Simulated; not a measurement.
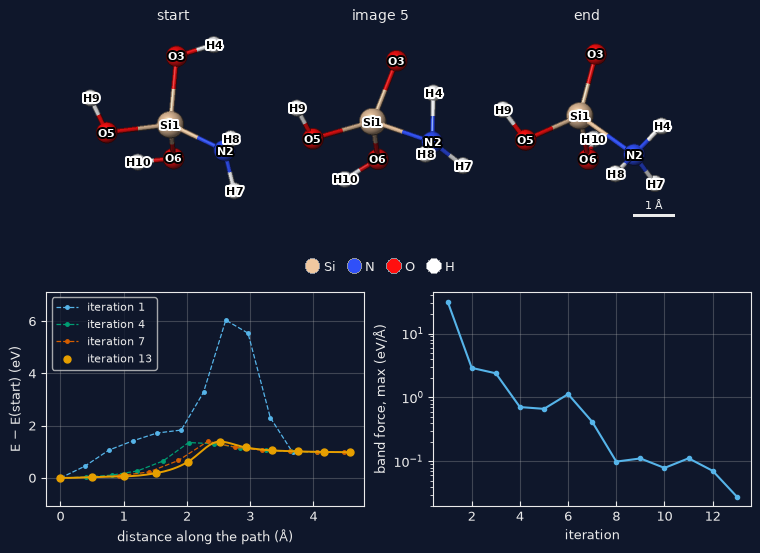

A nudged-elastic-band calculation for SiNH$_{5}$O$_{3}$. Images are numbered from 0 (start) to 10 (end). The plot follows the band through its iterations. A ball-and-stick model, seen at a tilt.

Computed with RKS PBE-D4/def2-SVP. Run with 9 movable images; climbing image; force threshold 0.05 eV/Å; iteration limit 60; starting path through a guess of the saddle point.

Question: Judge this run.

Answer: The result is final at these settings. The band converged in 13 iterations. The largest component of the band force went from 32 to 0.028 eV/Å. The climbing image converged on the top of the path. Its vibrational analysis gives one imaginary mode (1104i cm⁻¹), as a transition state must have. The first iteration put the highest image at 6.04 eV. The highest point, image 5, lies 1.39 eV above the start and 0.41 eV above the end; the end is at +0.99 eV relative to the start.

Wall time of the runs: PBE-D4/def2-SVP vibrational analysis, 32 s; PBE-D4/def2-SVP path search (10 atoms), 99 s. They ran on 2 threads of Intel Xeon 6985P-C (Granite Rapids). This isn't a like-for-like benchmark. The hosts were shared, and the program was a development build.
